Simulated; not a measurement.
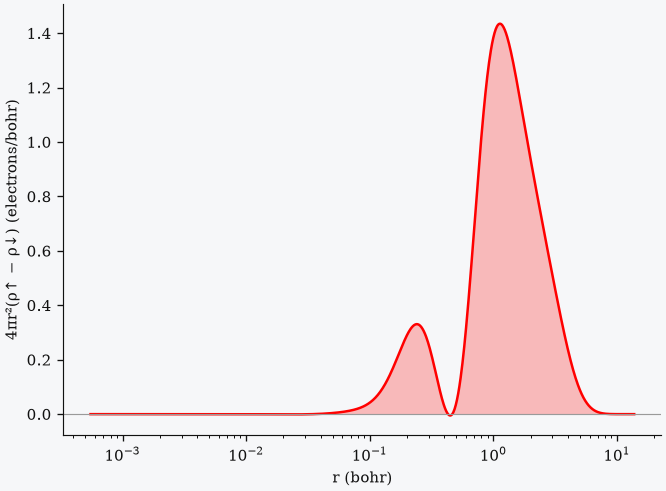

System: atomic protactinium (Pa), configuration [Rn] 5f2 6d1 7s2 (high spin). The calculation used the in-house radial solver at this level: scalar-relativistic Kohn-Sham, AM05, spin-polarised, spherical densities, point nucleus.

The plot shows the radial spin density.

Q: What does the plot show?

Answer: The curve integrates to 3 unpaired electrons, held by 5f (+2) and 6d (+1). Its largest value, 1.43 electrons/bohr, lies near r = 1.1 bohr. Regions of the opposite sign are negligible.

The run behind this took 0.38 s of wall time on one thread (processor not recorded).
